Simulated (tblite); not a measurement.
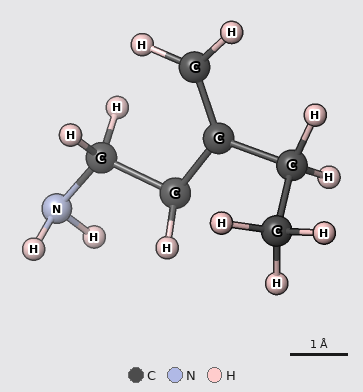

This is the input geometry for a relaxation of C$_{6}$H$_{12}$N (multiplicity 2). A ball-and-stick model, seen from a free direction.

Computed with GFN2-xTB geometry optimisation, gas phase (tblite).

```xyz
19

C    -0.1176   -1.2620    1.3586
C    -0.4240   -0.5721    0.2432
C     0.6140    0.0266   -0.6212
C     1.9637   -0.1730    0.0162
N     3.0138    0.3918   -0.7815
C    -1.8598   -0.3859   -0.1721
C    -2.1705    1.0762   -0.2259
H    -0.9806   -1.6470    1.9149
H     0.8950   -1.4276    1.7068
H     0.4180    1.0812   -0.8592
H     2.1099   -1.2902    0.0678
H     1.9677    0.1937    1.0660
H     2.9795    1.4316   -0.6655
H     2.7904    0.1738   -1.7966
H    -2.4504   -0.9402    0.5900
H    -1.9631   -0.9215   -1.1187
H    -1.8930    1.4667   -1.2211
H    -1.6210    1.6097    0.5767
H    -3.2818    1.1774   -0.0857
```

> Where does the relaxation end?

The largest move after the best rigid fit is that of H10, 1.06 Å. By element the largest moves are H 1.06 Å, C 0.31 Å, N 0.19 Å. Among the contacts that change: C2–C3 1.478 → 1.386 Å, N5–H14 1.062 → 1.015 Å, C7–H19 1.125 → 1.088 Å, C6–C7 1.496 → 1.528 Å. Bond angles that change, for instance: C2–C3–C4 109.2° → 125.6°, C7–C6–H16 115.4° → 109.3°, C2–C1–H8 114.9° → 120.9°. Among other motions, groups turn about C2–C6 by about 25°, C6–C7 by about 25°. The energy falls by 110.4 kJ/mol in 100 geometry steps.

Final geometry:

```xyz
19

C    -0.2891   -1.1025    1.5563
C    -0.4101   -0.5693    0.2990
C     0.6694   -0.1730   -0.4749
C     2.1051   -0.2329   -0.0624
N     3.0161    0.5417   -0.8902
C    -1.7937   -0.3583   -0.2718
C    -2.2658    1.0711   -0.0072
H    -1.1577   -1.3918    2.1193
H     0.6666   -1.2532    2.0228
H     0.4777    0.2151   -1.4667
H     2.4565   -1.2743   -0.0784
H     2.2167    0.1232    0.9679
H     2.7397    1.5184   -0.8888
H     2.9796    0.2160   -1.8508
H    -2.4939   -1.0590    0.1858
H    -1.7853   -0.5424   -1.3483
H    -1.5870    1.7861   -0.4668
H    -2.2926    1.2665    1.0626
H    -3.2618    1.2278   -0.4148
```

After the run, drawn alike:

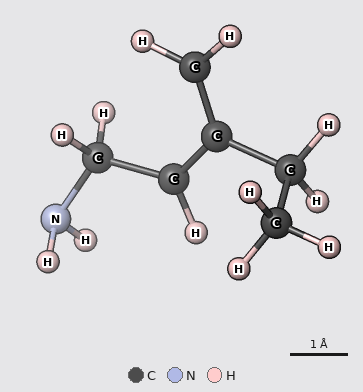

Time and hardware: the GFN2-xTB geometry optimisation behind this (19 atoms in its input) needed 0.95 s of wall time on one thread of Intel Xeon Platinum 8259CL, with a peak memory of 0.18 GiB. The host was shared, so the time is rough.
